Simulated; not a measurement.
# Single-point calculation, with input and output: AlN2H3

System: AlN2H3.
Method: B3LYP/cc-pVTZ, RKS.

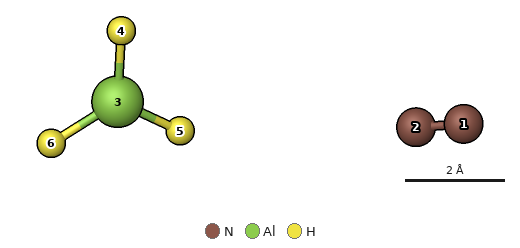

The structure as given in the input (ball-and-stick view, seen at a tilt; atoms are numbered from 1 in the order of the input). Sticks mark near contacts. Bond lengths as drawn: Al–H 1.59 Å and N–N 1.09 Å.

**Input file**
```yaml
crystal:
  periodic: [false, false, false]
  atoms:
    - {symbol: "N", position_ang: [0.465500, -0.150300, 0.239800]}
    - {symbol: N, position_ang: [-0.465500, 0.150300, -0.239800]}
    - {symbol: Al, position_ang: [-4.172420, 3.622250, -3.609440]}
    - {symbol: H, position_ang: [-3.023180, 3.747110, -4.694980]}
    - {symbol: H, position_ang: [-4.220250, 2.363220, -2.646530]}
    - {symbol: H, position_ang: [-5.274610, 4.755930, -3.487600]}
basis:
  gaussian: {orbitals: cc-pVTZ}
total_charge: 0
hamiltonian: {xc: {name: B3LYP}}
```

Launch command:
```bash
dft run input.yaml --threads 1 --pin off --max-ram 2610MiB --events-out events.jsonl --progress --plain --runs-dir runs
```

**Log**
```
Functional definition: B3LYP
  name "B3LYP"
  parameter a0 = 0.2
  parameter ax = 0.72
  parameter ac = 0.81
  exchange = (1 - a0 - ax)*slater_x + ax*b88_x + a0*exact_x
  correlation = (1 - ac)*vwn_rpa_c + ac*lyp_c
815 factors; their error is unknown
mean field evaluation 1: about -9625.7227 eV, gradient 2.8e1 eV
mean field evaluation 2: about -9626.7707 eV, gradient 1.8e1 eV
mean field evaluation 4: about -9627.4108 eV, gradient 2.6e-1 eV
mean field evaluation 8: about -9627.4257 eV, gradient 1.2e-2 eV
mean field -9627.42574762 eV, -353.8013705216 hartree, gradient 4.1e-5 eV, S^2 0.000000; 0 other end points of the search recorded, 0 dependent functions left out
reference -9627.42603707 eV, -353.8013811585 hartree; 15, 15 occupied and 121, 121 virtual orbitals, 815 factors
Total energy: -9627.42603707 eV, -353.8013811585 hartree
```

**Summary**

- outcome: converged
- total energy: −353.801381 hartree
- basis functions: 136
- SCF solution under orbital rotations: stable
- hardware: 1 thread of Intel Xeon @ 2.70GHz, 189 GiB of memory available, shared host
- wall time: 2.6 s
- peak memory: 0.18 GiB
